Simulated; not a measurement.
## Quasiparticle gap of ZnCdTeSe (zincblende [001] superlattice)

How far does one-shot GW move the LDA gap of ZnCdTeSe (zincblende [001] superlattice)?

Calculated with an electronic-structure code; LDA, then G0W0 on it, plane waves, PAW.

### Step 1. The starting structure

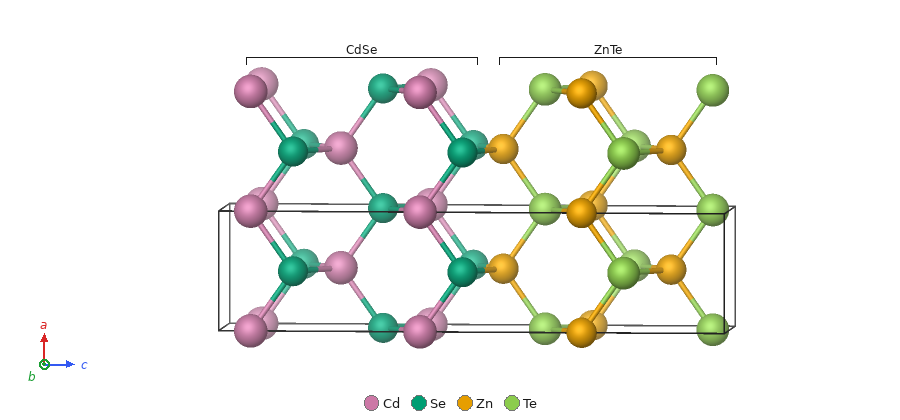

The starting structure, seen from the side, with the c axis across the page (cadmium pink, selenium teal, zinc orange, tellurium green). 2×1×1 cells are drawn. Some periodic images of atoms are drawn too.

The cell holds 12 atoms: 3 Cd, 3 Se, 3 Zn and 3 Te. Its edges and angles: a = 4.249 Å, b = 4.236 Å, c = 17.996 Å, α = 90.0°, β = 90.0°, γ = 90.0°. It derives from CdSe. Regions: CdSe, 6 atoms (3 Cd and 3 Se); ZnTe, 6 atoms (3 Zn and 3 Te). The structure's axis is c.

The structure was relaxed with LDA. The runs that relaxed it are not among those shown. Spin-orbit coupling is left out unless a step names it. The default PAW set here is soft_2. Its files were made with PBE.

### Step 2. The LDA band structure

Levels along a band path and on the mesh show where this functional puts the band edges.

This step: DFT, LDA, plane waves, PAW.

input.yaml reads:

```yaml
crystal:
  lattice:
    - [4.2492964036, 0.0, 0.0]
    - [0.0, 4.236069047, 0.0]
    - [0.0, 0.0, 17.9959569019]
  atoms:
    - { symbol: Cd, position: [0.0, 0.0, 0.0467697432] }
    - { symbol: Se, position: [0.5, 0.0, 0.1303222771] }
    - { symbol: Cd, position: [0.5, 0.5, 0.2144357046] }
    - { symbol: Se, position: [0.0, 0.5, 0.2976188101] }
    - { symbol: Cd, position: [0.0, 0.0, 0.3815426286] }
    - { symbol: Se, position: [0.5, 0.0, 0.4653665666] }
    - { symbol: Zn, position: [0.5, 0.5, 0.5355704829] }
    - { symbol: Te, position: [0.0, 0.5, 0.6180159297] }
    - { symbol: Zn, position: [0.0, 0.0, 0.7010753836] }
    - { symbol: Te, position: [0.5, 0.0, 0.7839960361] }
    - { symbol: Zn, position: [0.5, 0.5, 0.8674105993] }
    - { symbol: Te, position: [0.0, 0.5, 0.9496250356] }
kpoints:
  mp_grid: { grid: [6, 6, 2] }
  band_path:
    path:
      - [[0.0, 0.0, 0.0], [0.5, 0.0, 0.0], [0.5, 0.5, 0.0], [0.0, 0.5, 0.0], [0.0, 0.0, 0.0], [0.0, 0.0, 0.5], [0.5, 0.0, 0.5], [0.5, 0.5, 0.5], [0.0, 0.5, 0.5], [0.0, 0.0, 0.5]]
      - [[0.5, 0.0, 0.0], [0.5, 0.0, 0.5]]
      - [[0.0, 0.5, 0.0], [0.0, 0.5, 0.5]]
      - [[0.5, 0.5, 0.0], [0.5, 0.5, 0.5]]
    npoints: 10
hamiltonian:
  xc: lda
scf:
  occupations: { method: fermi_dirac, width: 0.02 }
  n_extra_bands: 8
output:
  eigenvalues: true
  write_density: true
  write_potential: true
  elf: true
  volumetric_format: npy
```

The run is started by

```bash
$ dft run input.yaml --threads 3 --pin off --max-ram 92160MiB --backend cuda --events-out ev --progress --plain --runs-dir out --devices 1 --max-vram 13GiB
```

Numbers of over 12 decimals in the logs are rounded to 6 here.

What it wrote:

```text
scf.n_extra_bands = 8 over 96 filled bands (N_el = 192.0): the run solves 104 bands
GPUs: using 1 of 1 available (devices: 1).
Engine: dft, x86_64-unknown-linux-gnu
Pseudopotentials: kind: paw
Pseudopotential: Cd, paw, valence charge 20, recommended cutoff 420 eV (normal), Cd.paw
Pseudopotential: Se, paw, valence charge 16, recommended cutoff 420 eV (normal), Se.paw
Pseudopotential: Zn, paw, valence charge 12, recommended cutoff 420 eV (normal), Zn.paw
Pseudopotential: Te, paw, valence charge 16, recommended cutoff 420 eV (normal), Te.paw
Functional definition: SPW92
  exchange = slater_x
  correlation = pw_c
device memory: the entry about to start is reckoned to put 6.8 GiB on a device that reports 57.1 GiB free (of which the cap on the GPU budget leaves the run 13.0 GiB)
GPU FFT provider: cuFFT
GPU libraries: cuBLAS 13.8.2, cuFFT 12.4.0, cuSOLVER 12.3.4
Crystal: 12 atoms, lattice volume = 323.933 Å³
Basis set: ecut = 420 eV, 6269 PW (Γ)
Bands: 104, of which v1, the nominal top of the filled ones, is band 96 counted from 1 (95 counted from 0)
Symmetry: 4 space group operations
Space group: Pmm2 (ITA 25), of the structure as read, at distance tolerance 6.9e-5 Å
k-points: 32 of 72
Non-local potential: Cd, projectors of the file, l = 0: 3, l = 1: 2, l = 2: 2, l = 3: 1
Non-local potential: Se, projectors of the file, l = 0: 2, l = 1: 2, l = 2: 3, l = 3: 1
Non-local potential: Zn, projectors of the file, l = 0: 2, l = 1: 2, l = 2: 3, l = 3: 1
Non-local potential: Te, projectors of the file, l = 0: 2, l = 1: 2, l = 2: 2, l = 3: 2
PAW form: soft (Blöchl's): semilocal exchange-correlation on the pseudo side does not see the compensation charge
PAW frozen core: Cd, regenerated for the run's functional, and the local potential with it (the file was generated under x = pbe(κ = 0.804, μ = 0.219515), c = pbe(β = 0.066725))
PAW frozen core: Se, regenerated for the run's functional, and the local potential with it (the file was generated under x = pbe(κ = 0.804, μ = 0.219515), c = pbe(β = 0.066725))
PAW frozen core: Zn, regenerated for the run's functional, and the local potential with it (the file was generated under x = pbe(κ = 0.804, μ = 0.219515), c = pbe(β = 0.066725))
PAW frozen core: Te, regenerated for the run's functional, and the local potential with it (the file was generated under x = pbe(κ = 0.804, μ = 0.219515), c = pbe(β = 0.066725))
PAW one-centre angular grid: Cd, 590 points (default); XC on 64 Gauss nodes
PAW one-centre angular grid: Se, 590 points (default); XC on 64 Gauss nodes
PAW one-centre angular grid: Zn, 590 points (default); XC on 64 Gauss nodes
PAW one-centre angular grid: Te, 590 points (default); XC on 64 Gauss nodes
Initial density: superposition of atomic densities (neutral atoms: chi_scale 0, normalization atom), corrected by the library's trained network
Initial wavefunctions: pseudopotential atomic-orbital guess
GPU buffer pool allocated for 112500 grid points (all kernels)
GPU transforms: local potential and band sums: pruned to the plane-wave sphere, on 30×30×125
Functional: x = slater, c = lda
SCF iter   1: F=—  HF=-70729.435234 eV  |F-HF|=—  |Δ(HF+E_count)|=         —  Δρ=6.11e-3  dr2=9.43e-2  ethr=1.77e-3  ⟨swp⟩=6.1  Hψ=12348  notcnv=0
preconditioner: auto → Resta (q_TF=auto, 2.501 Å⁻¹)  ε∞=6.0  [insulator: Δε(μ)=0.534 eV  Ē_g=9.625 eV  σ=0.020 eV  W_gap=1.00  n_scr=86 (ndim 8)  ℏωp=21.4 eV  f_vac=0.143  D(μ)=0.00/eV (n_scr^D=0)  ε∞_Penn≈6.0]
SCF iter   2: F=—  HF=-70729.409024 eV  |F-HF|=—  |Δ(HF+E_count)|=   2.62e-2  Δρ=2.63e-3  dr2=1.75e-2  ethr=4.91e-5  ⟨swp⟩=2.1  Hψ=5868  notcnv=0  defer=82
SCF iter   3: F=—  HF=-70729.408147 eV  |F-HF|=—  |Δ(HF+E_count)|=   8.77e-4  Δρ=1.13e-3  dr2=2.86e-3  ethr=9.10e-6  ⟨swp⟩=2.0  Hψ=4510  notcnv=0  defer=82
SCF iter   4: F=—  HF=-70729.409301 eV  |F-HF|=—  |Δ(HF+E_count)|=   1.15e-3  Δρ=5.41e-4  dr2=7.41e-4  ethr=1.49e-6  ⟨swp⟩=2.0  Hψ=4495  notcnv=0  defer=82
SCF iter   5: F=—  HF=-70729.407117 eV  |F-HF|=—  |Δ(HF+E_count)|=   2.18e-3  Δρ=1.44e-4  dr2=8.47e-5  ethr=3.86e-7  ⟨swp⟩=2.0  Hψ=4468  notcnv=0  defer=82
SCF iter   6: F=—  HF=-70729.409024 eV  |F-HF|=—  |Δ(HF+E_count)|=   1.91e-3  Δρ=5.06e-5  dr2=1.18e-5  ethr=4.41e-8  ⟨swp⟩=2.1  Hψ=4376  notcnv=0  defer=82
SCF iter   7: F=—  HF=-70729.409028 eV  |F-HF|=—  |Δ(HF+E_count)|=   4.84e-6  Δρ=2.19e-5  dr2=1.69e-6  ethr=6.15e-9  ⟨swp⟩=2.0  Hψ=5930  notcnv=0  defer=82
SCF iter   8: F=—  HF=-70729.409028 eV  |F-HF|=—  |Δ(HF+E_count)|=   1.35e-7  Δρ=1.33e-5  dr2=4.03e-7  ethr=8.79e-10  ⟨swp⟩=2.0  Hψ=5932  notcnv=0  defer=82
SCF iter   9: F=-70729.409028 eV  HF=-70729.409028 eV  |F-HF|=3.56e-8  |Δ(HF+E_count)|=   6.93e-8  Δρ=4.48e-6  dr2=5.75e-8  ethr=5.21e-11  ⟨swp⟩=7.8  Hψ=10824  notcnv=0
SCF 1 converged in 9 iterations: F = -70729.409028 eV  dr2 = 5.75e-8
  greatest PAW one-centre occupation: 1.000 electrons in one spin orbital (limit 2), on the Cd atom at site 0 (counted from 0), in its partial waves of l = 0
device memory: the entry about to start is reckoned to put 6.1 GiB on a device that reports 58.6 GiB free (of which the cap on the GPU budget leaves the run 13.0 GiB)
NSCF: frozen V_eff on 124 k-points
SCF converged after 9 iterations
Free energy (F): -70729.409028 eV
Harris-Foulkes:  -70729.409028 eV  (|F-HF|=3.56e-8)
Internal energy: -70729.409028 eV  (E = F + TS)
E sigma→0 (E₀):  -70729.409028 eV
Entropy (-TS):   -0.000000 eV (-0.000 meV/atom)
Fermi energy:    8.026977 eV
--- Per-component energies (eV) ---
  E_band       = -3461.666326
  E_kinetic    = 2818.525079
  E_local      = -30746.015019  (includes V_loc(G=0)·N_el)
  E_nonlocal   = -710.197738
  E_hartree    = 14969.100818
  E_xc         = -1617.470621
  E_vxc        = -1437.536317  (∫ρ·V_xc dr)
  E_paw        = -36121.644342  (= ΣΔE_a)
  E_vpaw       = -3324.645063  (= ΣTr[D̂ρ^β])
  E_aug_tail   = -0.003281  (compensation charges beyond the density's cutoff)
  E_ewald      = -19337.363125
  E_core_change = 15.659201  (= ΣΔE_core)
  E_smearing   = -0.000000  (= −TS)
  E_closure    = -0.000000  (closes the sum)
  Σ components = -70729.409028   (vs F -70729.409028, Δ=0.00e0)
--- Band table (eV; the first three rows and the last of 32) ---
  k-point 0: bands = [... 92 lower, 6.9382, 7.5191, 7.6441, 7.7677, 8.2824, 9.8790, 10.0380, 10.0856, ... 4 higher]
  k-point 1: bands = [... 92 lower, 7.1567, 7.1856, 7.5615, 7.7182, 8.9906, 9.3004, 9.9770, 10.0446, ... 4 higher]
  k-point 2: bands = [... 92 lower, 6.9084, 6.9562, 7.2803, 7.5599, 9.2957, 9.9952, 10.2185, 10.3058, ... 4 higher]
  k-point 31: bands = [... 92 lower, 5.2816, 5.3110, 5.3500, 5.4219, 10.3964, 10.4148, 10.4538, 10.5371, ... 4 higher]
```

It took 19 s on 1 × NVIDIA H100 80GB HBM3 (shared by 6 runs) with 3 threads of AMD EPYC 7R13 (Zen 3), shared host; peak memory 1.4 GiB; 19 s of CPU time.

Numbers from this step:

| Item | Value |
| --- | --- |
| filled bands | 96 |
| gap | 0.5147 eV |
| valence top at | Γ |
| conduction bottom at | Γ |
| least direct gap | 0.5147 eV |

Over mesh and path the gap is 0.515 eV, direct, at k = Γ.

Electronic bands along the path, in eV, zero at the top of the highest nominally filled band:

```csv
point,band 93,band 94,band 95,band 96,band 97,band 98,band 99,band 100
Γ,-0.83,-0.25,-0.12,0.00,0.51,2.11,2.27,2.32
X,-1.27,-0.94,-0.93,-0.43,1.83,2.08,2.30,2.38
S,-2.43,-2.39,-2.32,-2.27,2.29,2.34,2.52,2.67
Y,-1.29,-0.97,-0.96,-0.90,2.03,2.11,2.22,2.28
Γ,-0.83,-0.25,-0.12,0.00,0.51,2.11,2.27,2.32
Z,-0.61,-0.58,-0.21,-0.05,1.22,1.53,2.21,2.28
U,-1.06,-0.94,-0.93,-0.43,1.53,1.93,2.52,2.92
R,-2.49,-2.46,-2.42,-2.35,2.63,2.65,2.69,2.77
T,-1.04,-0.97,-0.96,-0.90,1.63,1.85,2.74,2.84
Z,-0.61,-0.58,-0.21,-0.05,1.22,1.53,2.21,2.28
jump to X,-1.27,-0.94,-0.93,-0.43,1.83,2.08,2.30,2.38
U,-1.06,-0.94,-0.93,-0.43,1.53,1.93,2.52,2.92
jump to Y,-1.29,-0.97,-0.96,-0.90,2.03,2.11,2.22,2.28
T,-1.04,-0.97,-0.96,-0.90,1.63,1.85,2.74,2.84
jump to S,-2.43,-2.39,-2.32,-2.27,2.29,2.34,2.52,2.67
R,-2.49,-2.46,-2.42,-2.35,2.63,2.65,2.69,2.77
```

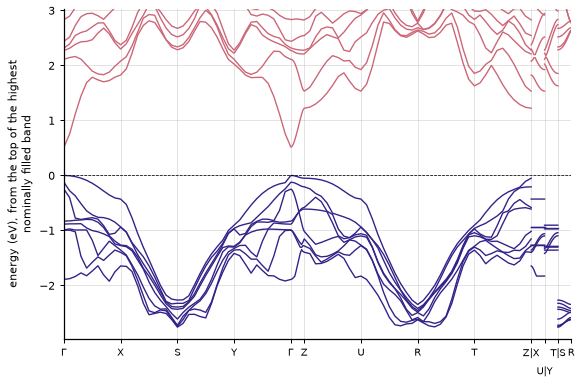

Electronic bands along the path; lines of filled and empty bands in two colours.

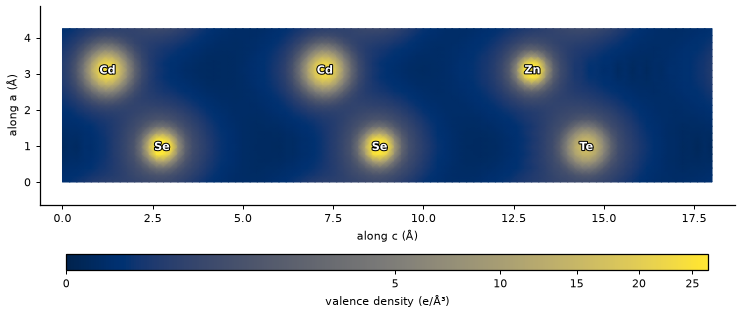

Valence density in the ca plane at fractional y = 0.000, with atoms of Cd and Se and Zn and Te within 0.2 Å of it. It is the smooth field of the valence electrons, not physical close to the nuclei. The map starts off the cell's origin, so that atoms lie inside it. The colour scale is stretched toward low values.

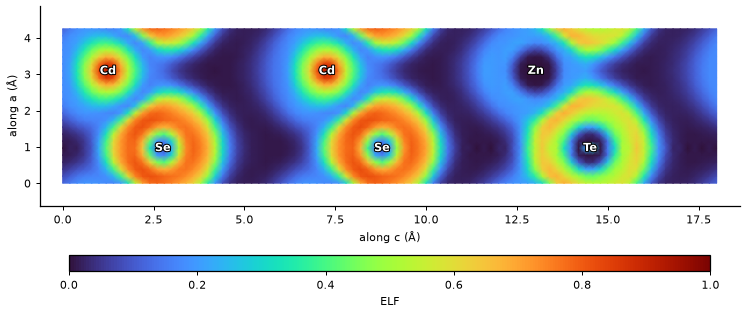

ELF in the ca plane at fractional y = 0.000, with atoms of Cd and Se and Zn and Te within 0.2 Å of it. It is the smooth field of the valence electrons, not physical close to the nuclei. The map starts off the cell's origin, so that atoms lie inside it.

(Continued in part 2 of 2.)

[Paths, hosts, dates, memory and timing lines, banners, echoed tables and standing remarks are left out of the program output.]

[Logs are printed without paths, hosts, clocks, repeated set-up lines and the standing remarks that a program may print on its own settings, such as how far it seeks lower states.]

[Runs of the session that timed out or met a known fault of the program may be left out.]

[Cells called generated may have been cut or substituted from an entry of the Crystallography Open Database or the Materials Project.]

[Hosts, paths, dates, database ids (printed as entryN), source tags and the programs' standing remarks are cut or masked in the printed files.]

[Where an RPA ε∞ is given, it is that of the G0W0 mesh and is not shown converged in it. Names of k-points follow the symmetry that the program found, which can be lower than the space group named. Band edges on a path are those of the sampled points; other points can move an edge, and change direct to indirect where valleys lie close.]

[Hybrid gaps are those of their k-mesh and are not shown converged in it.]
